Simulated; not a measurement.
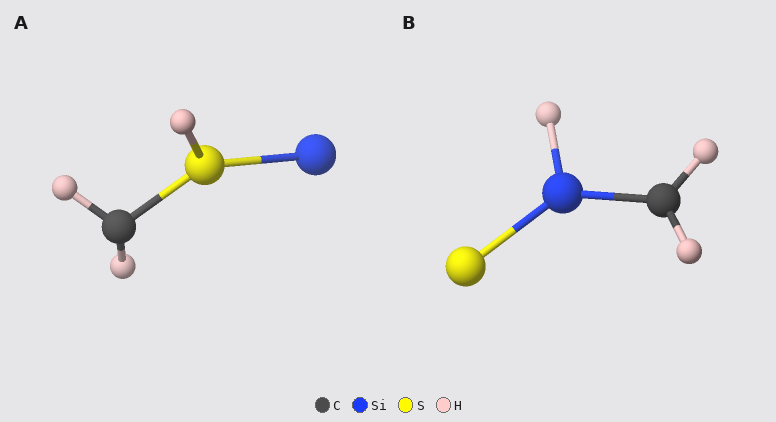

2 stationary structures of one formula. State: charge −1, singlet. Geometries: PBE0-D4/def2-TZVPD. Electronic energies: PBE0-D4/def2-TZVPD, without zero-point energy. No frequency run is at hand to confirm each as a minimum.

> Rank them by energy, lowest first.

B is lowest (Cs); A lies 441.0 kJ/mol above it (C1).

Cost: of two timed runs behind this (inputs of 6 atoms), the shorter took 23 s of wall time and the longer 24 s, on 2 threads of Arm Neoverse V2. The hosts were shared, and the program was a development build.
